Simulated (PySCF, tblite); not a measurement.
**C4H11BrO2Si2: geometry, infrared bands and NMR shifts**

Wanted: the infrared bands and NMR shifts of C4H11BrO2Si2 (`C[C@H](Br)[SiH2]CC(=O)O[SiH3]`), by calculation.

The runs use tblite 0.8.0 and PySCF 2.14.0, with density-fitted response routines of our own; the level of theory stands in each step. All values are computed, except where a source is named. Atoms count from 0, in the outputs and in this text.

## 1. The starting structure

20 atoms, charge 0, multiplicity 1; geometry from: force field or distance geometry start.

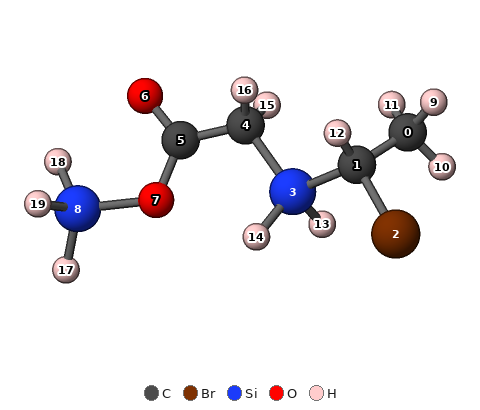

The starting geometry (carbon dark grey, bromine brown, silicon blue, oxygen red, hydrogen pink), atoms numbered; sticks join atoms by distance.

## 2. Optimising the geometry with GFN2-xTB

The job: settings as JSON, then the geometry in Å.

```
{"job": {"kind": "relax", "xc": "GFN2-xTB", "basis": "xTB"}, "charge": 0, "multiplicity": 1}
C     -3.370700     0.452300    -0.153400
C     -2.409200    -0.522600    -0.775100
Br    -3.301800    -2.251200    -0.766400
Si    -0.772100    -0.598400     0.134300
C      0.223400     0.917400    -0.208500
C      1.675100     0.722600    -0.143400
O      2.428000     1.736600    -0.380600
O      2.270700    -0.505500     0.179200
Si     4.020100    -0.538500     0.214400
H     -4.124700     0.750000    -0.924400
H     -3.953900    -0.044800     0.656900
H     -2.899900     1.354400     0.271700
H     -2.213800    -0.226300    -1.808500
H     -1.089700    -0.736000     1.580600
H     -0.084900    -1.802400    -0.273300
H     -0.067500     1.708500     0.519000
H      0.006800     1.252800    -1.254400
H      4.499400    -1.487100     1.227200
H      4.565200     0.791200     0.558700
H      4.594300    -0.962100    -1.066900
```

Started as:

```sh
> OMP_NUM_THREADS=1 python probes_run.py task.json out
```

This one command runs all jobs of the session in turn.

Log:

```text
step      E/eV     max force
  0    -813.04382    5.241
  1    -813.36021    4.978
  2    -813.54403    1.044
  3    -813.60416    0.896
  4    -813.72245    0.686
  5    -813.75569    0.646
  6    -813.80237    0.388
  7    -813.82089    0.346
  8    -813.84459    0.352
  9    -813.86434    0.365
 10    -813.88211    0.258
 11    -813.89252    0.181
 12    -813.89957    0.177
 13    -813.90660    0.256
 14    -813.91538    0.263
 15    -813.92552    0.302
 16    -813.93564    0.324
 17    -813.94477    0.237
 18    -813.95442    0.279
 19    -813.96507    0.290
 20    -813.97494    0.212
 21    -813.98281    0.208
 22    -813.98980    0.222
 23    -813.99798    0.329
 24    -814.00850    0.320
 25    -814.02030    0.245
 26    -814.03159    0.240
 27    -814.04160    0.224
 28    -814.05077    0.250
 29    -814.05954    0.192
 30    -814.06776    0.200
 31    -814.07469    0.232
 32    -814.07916    0.322
 33    -814.08569    0.210
 34    -814.09078    0.193
 35    -814.09445    0.170
 36    -814.09846    0.190
 37    -814.10286    0.165
 38    -814.10744    0.153
 39    -814.11209    0.148
 40    -814.11745    0.212
 41    -814.12432    0.265
 42    -814.13198    0.225
 43    -814.13860    0.208
 44    -814.14318    0.152
 45    -814.14601    0.108
 46    -814.14809    0.134
 47    -814.15037    0.178
 48    -814.15316    0.176
 49    -814.15666    0.116
 50    -814.15889    0.100
 51    -814.16087    0.085
 52    -814.16234    0.077
 53    -814.16417    0.098
 54    -814.16622    0.125
 55    -814.16817    0.105
 56    -814.16978    0.116
 57    -814.17135    0.117
 58    -814.17323    0.107
 59    -814.17530    0.112
 60    -814.17706    0.090
 61    -814.17839    0.090
 62    -814.17960    0.100
 63    -814.18105    0.086
 64    -814.18272    0.108
 65    -814.18431    0.095
 66    -814.18555    0.111
 67    -814.18665    0.102
 68    -814.18771    0.070
 69    -814.18867    0.045
 70    -814.18914    0.055
 71    -814.18954    0.058
 72    -814.18988    0.046
 73    -814.19025    0.045
 74    -814.19061    0.058
 75    -814.19095    0.056
 76    -814.19124    0.040
 77    -814.19145    0.041
 78    -814.19160    0.027
 79    -814.19173    0.028
 80    -814.19189    0.036
 81    -814.19213    0.054
 82    -814.19248    0.073
 83    -814.19288    0.071
 84    -814.19323    0.047
 85    -814.19349    0.045
 86    -814.19376    0.040
 87    -814.19419    0.054
 88    -814.19479    0.080
 89    -814.19544    0.081
 90    -814.19595    0.048
 91    -814.19631    0.051
 92    -814.19659    0.051
 93    -814.19691    0.067
 94    -814.19717    0.056
 95    -814.19737    0.032
 96    -814.19758    0.034
 97    -814.19782    0.035
 98    -814.19803    0.044
 99    -814.19817    0.032
100    -814.19827    0.024
101    -814.19838    0.024
102    -814.19851    0.026
103    -814.19864    0.032
104    -814.19877    0.028
105    -814.19891    0.027
106    -814.19907    0.021
107    -814.19921    0.021
108    -814.19932    0.019
109    -814.19940    0.021
110    -814.19951    0.024
111    -814.19969    0.031
112    -814.19995    0.036
113    -814.20017    0.028
114    -814.20029    0.018
115    -814.20035    0.017
116    -814.20043    0.020
117    -814.20057    0.030
118    -814.20072    0.032
119    -814.20085    0.023
120    -814.20091    0.018
121    -814.20097    0.018
122    -814.20106    0.025
123    -814.20117    0.026
124    -814.20131    0.025
125    -814.20142    0.026
126    -814.20152    0.021
127    -814.20164    0.028
128    -814.20179    0.027
129    -814.20194    0.024
130    -814.20206    0.022
131    -814.20216    0.028
132    -814.20227    0.031
133    -814.20237    0.021
134    -814.20245    0.020
135    -814.20250    0.017
136    -814.20255    0.021
137    -814.20260    0.022
138    -814.20265    0.017
139    -814.20268    0.013
140    -814.20271    0.014
141    -814.20273    0.014
142    -814.20276    0.013
143    -814.20279    0.010
```

Along the way: (not every step is listed)

```csv
step,energy from step 0 (eV),largest force (eV/Å)
0,0.0000,5.2407
1,-0.3164,4.9784
2,-0.5002,1.0442
3,-0.5603,0.8959
4,-0.6786,0.6864
5,-0.7119,0.6457
6,-0.7586,0.3881
7,-0.7771,0.3456
8,-0.8008,0.3523
21,-0.9390,0.2083
34,-1.0470,0.1928
47,-1.1065,0.1783
60,-1.1332,0.0898
73,-1.1464,0.0453
86,-1.1499,0.0402
99,-1.1544,0.0324
112,-1.1561,0.0364
125,-1.1576,0.0262
138,-1.1588,0.0170
139,-1.1589,0.0131
140,-1.1589,0.0145
141,-1.1589,0.0142
142,-1.1589,0.0127
143,-1.1590,0.0098
```

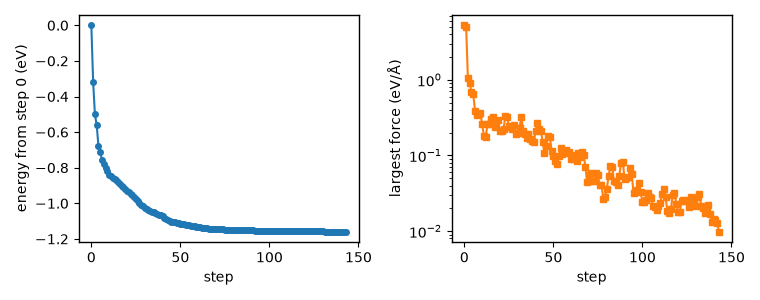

Energy and force, step by step.

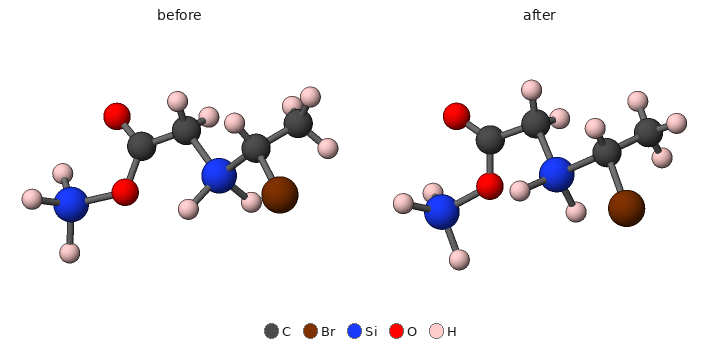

Before and after, at one scale.

Distances of close pairs at the start and the end, largest changes first:

```csv
bond,before (Å),after (Å),change (Å)
C5–O6,1.285,1.201,-0.084
O7–Si8,1.750,1.673,-0.077
C5–O7,1.403,1.334,-0.068
Si3–C4,1.846,1.903,+0.057
C1–Si3,1.874,1.917,+0.043
C4–H16,1.120,1.088,-0.032
C0–H9,1.119,1.090,-0.029
C0–H10,1.115,1.089,-0.027
```

The final coordinates are the input of the step that follows.

## 3. Harmonic vibrations with GFN2-xTB

The job: settings as JSON, then the geometry in Å.

```
{"job": {"kind": "ir", "xc": "GFN2-xTB", "basis": "xTB"}, "charge": 0, "multiplicity": 1}
C     -3.189843     0.402364     0.050480
C     -2.339429    -0.547032    -0.767208
Br    -2.988757    -2.390161    -0.511597
Si    -0.489018    -0.626492    -0.272821
C      0.238955     1.124758    -0.428925
C      1.707899     0.912567    -0.379812
O      2.552475     1.548685    -0.950260
O      2.018596    -0.141368     0.376739
Si     3.625033    -0.562894     0.574749
H     -4.240122     0.339897    -0.233334
H     -3.108804     0.175842     1.112147
H     -2.848373     1.423762    -0.113146
H     -2.486500    -0.364722    -1.831969
H     -0.449662    -1.088480     1.114956
H      0.152296    -1.558481    -1.201879
H     -0.042311     1.721181     0.438809
H     -0.026664     1.692921    -1.317801
H      3.416717    -1.707625     1.449401
H      4.312650     0.554681     1.208708
H      4.179714    -0.898727    -0.729969
```

Log:

```text
mode    cm-1     km/mol
  1      23.2      4.66
  2      42.5      1.65
  3      45.3      0.49
  4      73.1      1.87
  5     104.2      7.08
  6     112.4      5.79
  7     127.6      5.43
  8     147.2      0.84
  9     174.2      5.95
 10     232.1      0.38
 11     258.7      4.75
 12     299.8      2.85
 13     369.7     28.74
 14     464.0     34.93
 15     534.7     12.75
 16     550.5     16.00
 17     578.3     12.70
 18     615.0     58.27
 19     621.5     59.40
 20     660.1      9.63
 21     703.5     40.63
 22     734.8    165.73
 23     746.6    163.50
 24     747.2    241.66
 25     761.2    309.22
 26     772.8    180.35
 27     783.3    222.72
 28     793.4    259.74
 29     814.4     32.05
 30     975.2     50.95
 31     991.2      8.00
 32    1039.1     11.85
 33    1057.8     22.91
 34    1100.5      1.49
 35    1167.5     18.39
 36    1180.2    292.90
 37    1211.0    238.86
 38    1262.5     15.19
 39    1413.4     17.07
 40    1425.6      9.83
 41    1487.3      6.33
 42    1498.4      4.26
 43    1769.9    506.97
 44    2281.9    235.66
 45    2290.4    112.21
 46    2314.2    349.87
 47    2321.9    153.88
 48    2338.7    225.06
 49    2963.2     12.42
 50    2979.2      8.61
 51    3010.9     28.52
 52    3015.2      4.41
 53    3016.3     16.42
 54    3028.7     14.60
```

The strongest bands and the atoms that carry them (share of the mass-weighted mode):

```csv
cm⁻¹,km/mol,atoms
747,241.7,"H14 18 %, H13 17 %, O7 17 %"
761,309.2,"H14 24 %, H13 20 %, H16 12 %, C4 11 %"
793,259.7,"H17 26 %, H18 18 %, H19 17 %"
1180,292.9,"C4 37 %, C5 25 %, H16 21 %"
1211,238.9,"C5 43 %, H16 28 %, O7 12 %"
1770,507.0,"C5 63 %, O6 36 %"
2282,235.7,"H14 84 %, H13 11 %"
2314,349.9,"H18 66 %, H19 29 %"
```

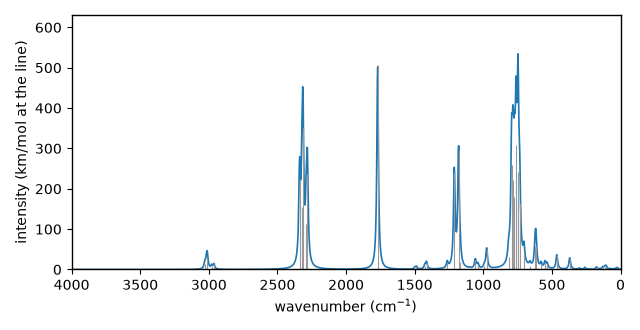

The infrared spectrum from these modes, unscaled. Lines are broadened to a width of 14 cm⁻¹ (Lorentzian).

## 4. Nuclear shieldings: PBE0/pcSseg-1

Same as in step 3 but for these lines:

```diff
@@ -1,2 +1,2 @@
-{"job": {"kind": "ir", "xc": "GFN2-xTB", "basis": "xTB"}, "charge": 0, "multiplicity": 1}
+{"job": {"kind": "nmr", "xc": "PBE0", "basis": "pcSseg-1"}, "charge": 0, "multiplicity": 1}
 C     -3.189843     0.402364     0.050480
```

With the program's defaults for keys left out, this is: GIAO PBE0/pcSseg-1 NMR shielding, non-relativistic, gas phase.

Log:

```text
coarse grid: 78432 points
cycle   1  E = -3461.2846363917  dE = -1.306e-01  |g| = 1.163e+00  |ddm| = 4.084e+00
cycle   2  E = -3460.9837571385  dE =  3.009e-01  |g| = 1.631e+00  |ddm| = 1.719e+00
cycle   3  E = -3461.4345439633  dE = -4.508e-01  |g| = 3.924e-01  |ddm| = 1.325e+00
cycle   4  E = -3461.4576302194  dE = -2.309e-02  |g| = 1.621e-01  |ddm| = 3.247e-01
cycle   5  E = -3461.4620336501  dE = -4.403e-03  |g| = 3.455e-02  |ddm| = 1.169e-01
cycle   6  E = -3461.4622138691  dE = -1.802e-04  |g| = 8.907e-03  |ddm| = 2.670e-02
cycle   7  E = -3461.4622323134  dE = -1.844e-05  |g| = 1.835e-03  |ddm| = 9.867e-03
cycle   8  E = -3461.4622331452  dE = -8.319e-07  |g| = 5.009e-04  |ddm| = 2.611e-03
final grid: 163272 points
cycle   9  E = -3461.4622752413  dE =  2.712e-08  |g| = 7.980e-04  |ddm| = 2.439e-03
cycle  10  E = -3461.4622749496  dE =  2.917e-07  |g| = 1.382e-03  |ddm| = 1.847e-03
cycle  11  E = -3461.4622753967  dE = -4.471e-07  |g| = 1.217e-04  |ddm| = 1.135e-03
cycle  12  E = -3461.4622753997  dE = -2.943e-09  |g| = 2.289e-05  |ddm| = 1.033e-04
cycle  13  E = -3461.4622753998  dE = -1.100e-10  |g| = 3.639e-06  |ddm| = 1.923e-05
converged SCF energy = -3461.4622753998

GIAO shielding tensors (ppm)
atom      isotropic    diamagn.    paramagn.     s11        s22        s33       span
  0 C      162.278     246.786     -84.508    143.804    157.893    185.137     41.333
  1 C      144.648     252.165    -107.516    110.982    140.074    182.889     71.907
  2 Br    2229.554    3122.477    -892.924   1680.852   2006.319   3001.490   1320.638
  3 Si     385.836     879.935    -494.099    359.238    370.080    428.189     68.951
  4 C      164.411     257.547     -93.136    136.232    157.358    199.643     63.411
  5 C        8.832     250.594    -241.763    -96.388     47.246     75.636    172.024
  6 O     -127.877     399.130    -527.007   -383.647   -250.362    250.378    634.025
  7 O      137.093     403.571    -266.478     -1.023    192.085    220.217    221.240
  8 Si     388.864     879.836    -490.972    355.976    367.687    442.928     86.952
  9 H       29.663      27.954       1.709     24.547     27.797     36.644     12.097
 10 H       30.205      29.628       0.577     27.216     28.104     35.295      8.079
 11 H       30.356      30.410      -0.054     24.414     29.121     37.533     13.120
 12 H       28.371      31.287      -2.916     22.997     27.267     34.849     11.852
 13 H       27.337      30.344      -3.007     23.000     28.623     30.388      7.389
 14 H       27.385      30.419      -3.034     22.426     28.476     31.254      8.828
 15 H       29.292      32.399      -3.107     25.916     29.174     32.787      6.871
 16 H       29.975      32.296      -2.321     24.843     30.124     34.957     10.114
 17 H       27.237      29.380      -2.144     23.511     26.619     31.580      8.069
 18 H       26.864      28.129      -1.264     23.351     25.090     32.152      8.800
 19 H       26.819      28.605      -1.786     23.467     25.225     31.764      8.297
```

It took 1.9 min on 1 thread of Arm Neoverse N1, shared host; peak memory 1.1 GiB.

The references, computed at this level on geometries of the same kind, shield at (ppm): 1H TMS 31.72, 13C TMS 186.9, 29Si TMS 349.2, 17O H2O 336.1, 79Br HBr 2622. Their shielding less the atom's gives the shift. The references are single molecules in the gas phase, so shifts against H2O, NH3, PH3, H3PO4 or CFCl3 are not on the usual liquid scales and can be off by tens of ppm. Atoms listed in one row are averaged.

```csv
atoms,environment,σ (ppm),δ (ppm),δ scaled to CDCl3
C5,carbonyl carbon,8.8,178.1,171.9
C1,sp3 CH bonded to Br and Si,144.6,42.3,24.5
C0,methyl carbon,162.3,24.6,22.1
C4,"sp3 CH2 bonded to Si, α to a carbonyl",164.4,22.5,20.1
"H17, H18, H19",hydrogen on a silicon bonded to O,26.97,4.74,–
H13,hydrogen on a silicon bonded to 2 C,27.34,4.38,–
H14,hydrogen on a silicon bonded to 2 C,27.39,4.33,–
H12,hydrogen on an sp3 CH bonded to Br and Si,28.37,3.35,3.26
H15,"hydrogen on an sp3 CH2 bonded to Si, α to a carbonyl",29.29,2.42,2.39
H16,"hydrogen on an sp3 CH2 bonded to Si, α to a carbonyl",29.97,1.74,1.75
"H9, H10, H11",hydrogen on a methyl carbon,30.07,1.64,1.65
Br2,bromine bonded to C,2230,392,–
Si3,"silicon bonded to 2 C, 2 H",385.8,-36.7,–
Si8,"silicon bonded to O, 3 H",388.9,-39.7,–
O6,carbonyl oxygen,-127.9,464.0,–
O7,"oxygen bonded to C, Si",137.1,199.0,–
```

The scaled column applies a straight-line fit of computed shieldings to shifts measured in CDCl3, with any fitted terms for Cl, Br or S neighbours (root-mean-square error 0.16 ppm for H, 1.9 ppm for C).

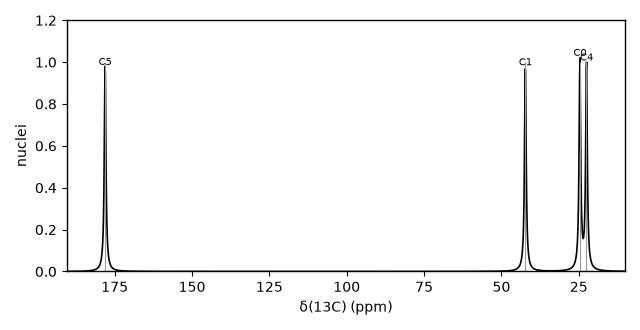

13C lines at the computed shifts, without couplings. Lines are broadened to a width of 0.62 ppm (Lorentzian).

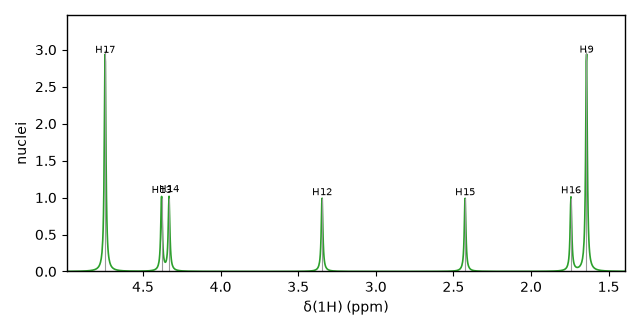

1H lines at the computed shifts, without couplings. Lines are broadened to a width of 0.01 ppm (Lorentzian).

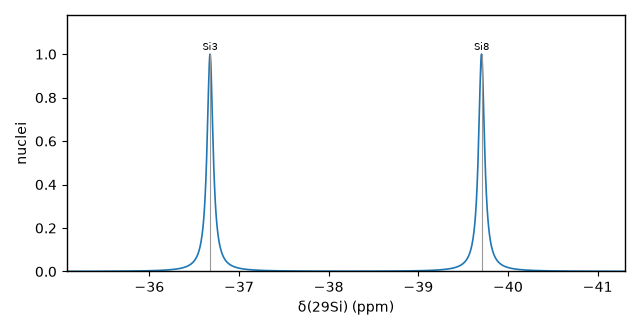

29Si lines at the computed shifts, without couplings. Lines are broadened to a width of 0.08 ppm (Lorentzian).

Charges from the same density, by scheme (e):

```csv
atoms,Mulliken,IAO,Hirshfeld,ESP fit
C0,-0.22,-0.41,-0.13,-0.26
C1,-0.54,-0.40,-0.09,-0.33
Br2,-0.16,-0.09,-0.05,-0.12
Si3,0.74,0.78,0.31,0.45
C4,-0.52,-0.61,-0.17,-0.42
C5,0.47,0.53,0.22,0.71
O6,-0.40,-0.45,-0.25,-0.54
O7,-0.62,-0.59,-0.17,-0.39
Si8,0.69,0.85,0.39,0.54
```

Mulliken charges:

C0 -0.22; C1 -0.54; Br2 -0.16; Si3 0.74; C4 -0.52; C5 0.47; O6 -0.40; O7 -0.62; Si8 0.69; H9 0.13; H10 0.13; H11 0.13; H12 0.18; H13 -0.04; H14 -0.05; H15 0.19; H16 0.17; H17 -0.10; H18 -0.08; H19 -0.08

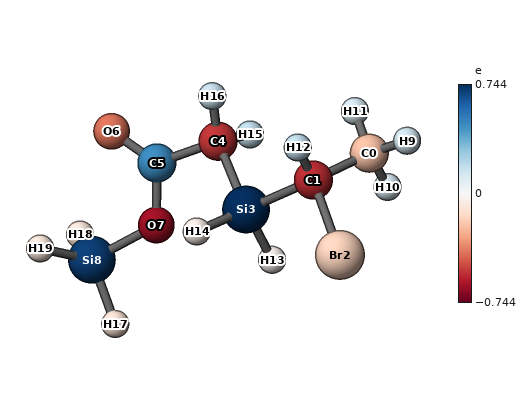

Mulliken charges, as colours on the atoms.

Mayer bond orders: C0–C1 1.01, C1–Br2 0.99, C1–Si3 0.78, Si3–C4 0.84, C4–C5 1.01, C5–O6 1.96, C5–O7 1.03, O7–Si8 0.79.

## 5. Outcome

| quantity | value |
| --- | --- |
| strongest single infrared mode (GFN2-xTB) | 1770 cm⁻¹, 507 km/mol |
| zero-point energy (GFN2-xTB) | 85.8 kcal/mol |
| 13C shifts against TMS (PBE0/pcSseg-1) | 178.1, 42.3, 24.6, 22.5 ppm |
| 1H shifts against TMS (PBE0/pcSseg-1, means over atoms taken as alike) | 4.74, 4.38, 4.33, 3.35, 2.42, 1.74, 1.64 ppm |
| 79Br shifts against HBr (PBE0/pcSseg-1) | 392 ppm |
| 29Si shifts against TMS (PBE0/pcSseg-1) | -36.7, -39.7 ppm |
| 17O shifts against H2O (PBE0/pcSseg-1) | 464.0, 199.0 ppm |

In words: Over 143 steps the energy fell by 1.159 eV; of the close pairs, C5–O6 changed most, 1.285 to 1.201 Å. All 54 modes are real, so the xTB geometry is a minimum. The strongest single mode, at 1770 cm⁻¹, moves mainly C5 and O6. GFN2-xTB is a fitted tight-binding method: band positions and strengths are rough. Its intensities can rank the bands wrongly. C1 stands next to heavy halogen, whose spin-orbit shielding this run leaves out, so the computed shift lies too far downfield, most of all for carbon beside Br or I. At PBE0/pcSseg-1: The widest tensor belongs to Br2: span 1321 ppm, with a paramagnetic part of -893 ppm. Spin-orbit coupling is left out, which matters for shieldings and couplings at and beside the heavy atoms.
